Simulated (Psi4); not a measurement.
# C2H2S (ethynethiol) at PBE0/def2-SVP (density fitting)

Aim: molecular dynamics of C2H2S (ethynethiol). The job is set up through an ASE script.

The calculation is run with Psi4 1.11.

## 1. Starting point

C2H2S: 5 atoms, total charge 0, spin state singlet. SMILES: `C#CS`. Geometry: relaxed at PBE0-D4/def2-TZVP. The run starts from this shape.

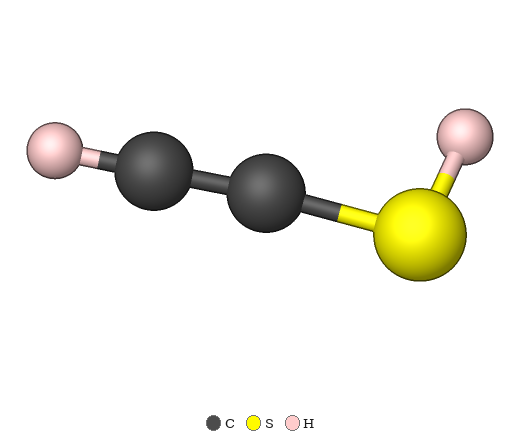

The structure, seen from a chosen angle (carbon dark grey, sulfur yellow, hydrogen pink).

## 2. A short trajectory at PBE0/def2-SVP (density fitting)

File run.py:

```python
import numpy as np
from ase.calculators.psi4 import Psi4
from ase import Atoms
from ase import units
from ase.md.velocitydistribution import MaxwellBoltzmannDistribution, Stationary
from ase.md.verlet import VelocityVerlet

mol = Atoms(['C', 'C', 'S', 'H', 'H'], positions=[
    [-1.196800, -0.342000, 0.001900],
    [0.000700, -0.223700, 0.026100],
    [1.678900, -0.197600, 0.083400],
    [-2.256800, -0.433400, -0.021800],
    [1.823900, 1.123100, -0.131000],
])
calc = Psi4(atoms=mol, method='pbe0', basis='def2-SVP', memory='1600MB', num_threads=1, charge=0, multiplicity=1, label='c2h2s')
mol.calc = calc

MaxwellBoltzmannDistribution(mol, temperature_K=300.0, rng=np.random.default_rng(158))
Stationary(mol)
dyn = VelocityVerlet(mol, 1.0 * units.fs)
def show():
    ep, ek = mol.get_potential_energy(), mol.get_kinetic_energy()
    print(f'step {dyn.nsteps:3d}  Epot {ep:14.6f}  Ekin {ek:9.6f}  Etot {ep + ek:14.6f} eV  T {mol.get_temperature():7.1f} K')
dyn.attach(show)
dyn.run(25)
```

The run is started by

```bash
python run.py
```

c2h2s.dat:

```text
[...]
  Running in c1 symmetry.
[...]
  Nuclear repulsion =   77.936216068903590
[...]
  Multiplicity = 1
[...]
  Nalpha       = 15
  Nbeta        = 15
[...]
    Number of basis functions: 56
[...]
   @DF-RKS iter   1:  -474.92222240380408   -2.28842e-01   9.45679e-03 ADIIS/DIIS
[...]
   @DF-RKS iter  11:  -475.09739116762154   -2.78533e-12   5.40565e-09 DIIS
[...]
    Orbital Energies [Eh]
    ---------------------
    Doubly Occupied:
       1A    -89.044790     2A    -10.273078     3A    -10.253249
       4A     -8.044833     5A     -5.987511     6A     -5.983438
       7A     -5.977048     8A     -0.833793     9A     -0.733256
      10A     -0.563445    11A     -0.501947    12A     -0.412067
      13A     -0.356087    14A     -0.295317    15A     -0.249905
[...]
  @DF-RKS Final Energy:  -475.09739116762154
   => Energetics <=
    Nuclear Repulsion Energy =             77.9362160689035903
    One-Electron Energy =                -807.2305575819211754
    Two-Electron Energy =                 282.1201771125037112
    DFT Exchange-Correlation Energy =     -27.9232267671076961
    Empirical Dispersion Energy =           0.0000000000000000
    VV10 Nonlocal Energy =                  0.0000000000000000
    Total Energy =                       -475.0973911676215380
[...]
 Multipole Moments:
 ------------------------------------------------------------------------------------
     Multipole            Electronic (a.u.)      Nuclear  (a.u.)        Total (a.u.)
 ------------------------------------------------------------------------------------
 L = 1.  Multiply by 2.5417464519 to convert [e a0] to [Debye]
 Dipole X            :          1.4678060           -1.4065556            0.0612504
 Dipole Y            :         -0.6275659            0.9446497            0.3170839
 Dipole Z            :          0.3771858           -0.4441247           -0.0669389
 Magnitude           :                                                    0.3298100
[...]
  -Total Gradient:
     Atom            X                  Y                   Z
    ------   -----------------  -----------------  -----------------
       1       -0.089248590141    -0.008931606770     0.001025138194
       2        0.067955310727     0.007028869095    -0.006987079655
       3       -0.000395132984     0.007418268107     0.000362257267
       4        0.020263617605     0.000985427246     0.002722827291
       5        0.001425446217    -0.006484324948     0.002881900303
[...]
```

Standard output:

```text
step   0  Epot  -12928.183688  Ekin  0.377546  Etot  -12927.806142 eV  T   584.2 K
step   1  Epot  -12928.128984  Ekin  0.328026  Etot  -12927.800958 eV  T   507.5 K
step   2  Epot  -12928.039112  Ekin  0.245348  Etot  -12927.793764 eV  T   379.6 K
step   3  Epot  -12928.020598  Ekin  0.227926  Etot  -12927.792673 eV  T   352.7 K
step   4  Epot  -12928.090033  Ekin  0.291373  Etot  -12927.798660 eV  T   450.8 K
step   5  Epot  -12928.157719  Ekin  0.352250  Etot  -12927.805469 eV  T   545.0 K
step   6  Epot  -12928.128465  Ekin  0.325688  Etot  -12927.802777 eV  T   503.9 K
step   7  Epot  -12928.046712  Ekin  0.253316  Etot  -12927.793396 eV  T   391.9 K
step   8  Epot  -12928.038085  Ekin  0.242154  Etot  -12927.795931 eV  T   374.7 K
step   9  Epot  -12928.073185  Ekin  0.270776  Etot  -12927.802409 eV  T   419.0 K
step  10  Epot  -12928.058322  Ekin  0.257631  Etot  -12927.800691 eV  T   398.6 K
step  11  Epot  -12928.007003  Ekin  0.210685  Etot  -12927.796318 eV  T   326.0 K
step  12  Epot  -12927.981808  Ekin  0.187376  Etot  -12927.794432 eV  T   289.9 K
step  13  Epot  -12928.012296  Ekin  0.216138  Etot  -12927.796158 eV  T   334.4 K
step  14  Epot  -12928.071017  Ekin  0.269946  Etot  -12927.801070 eV  T   417.7 K
step  15  Epot  -12928.085403  Ekin  0.280694  Etot  -12927.804710 eV  T   434.3 K
step  16  Epot  -12928.015260  Ekin  0.216825  Etot  -12927.798435 eV  T   335.5 K
step  17  Epot  -12927.958668  Ekin  0.167415  Etot  -12927.791253 eV  T   259.0 K
step  18  Epot  -12928.008740  Ekin  0.209487  Etot  -12927.799253 eV  T   324.1 K
step  19  Epot  -12928.061884  Ekin  0.257936  Etot  -12927.803948 eV  T   399.1 K
step  20  Epot  -12928.041888  Ekin  0.242621  Etot  -12927.799267 eV  T   375.4 K
step  21  Epot  -12928.005966  Ekin  0.210827  Etot  -12927.795139 eV  T   326.2 K
step  22  Epot  -12928.015598  Ekin  0.220070  Etot  -12927.795528 eV  T   340.5 K
step  23  Epot  -12928.065815  Ekin  0.266455  Etot  -12927.799360 eV  T   412.3 K
step  24  Epot  -12928.098029  Ekin  0.294755  Etot  -12927.803274 eV  T   456.1 K
step  25  Epot  -12928.058510  Ekin  0.257396  Etot  -12927.801114 eV  T   398.3 K
```

Run time: 88 s. Hardware: 1 thread of Intel Xeon Platinum 8488C (Sapphire Rapids), shared host; peak memory 0.72 GiB.

The path in brief:

```csv
step,potential energy change (eV),largest force (eV/Å)
0,0.0000,0.8286
2,0.1446,6.2880
4,0.0937,4.9418
6,0.0552,1.9667
8,0.1456,5.0073
10,0.1254,2.9178
12,0.2019,2.6671
14,0.1127,1.3492
16,0.1684,2.6278
18,0.1749,3.1931
20,0.1418,3.6737
22,0.1681,2.8821
24,0.0857,2.3210
25,0.1252,4.6126
```

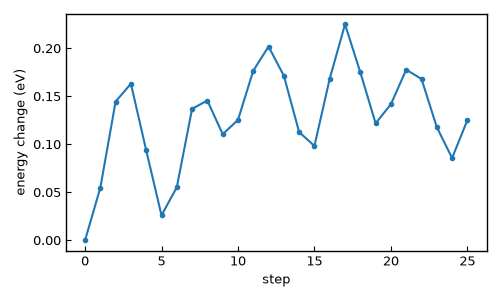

Energy along the run.

## 3. Outcome

At PBE0/def2-SVP (density fitting):

| quantity | value |
| --- | --- |
| potential energy of the last frame | -475.09739 Eh |
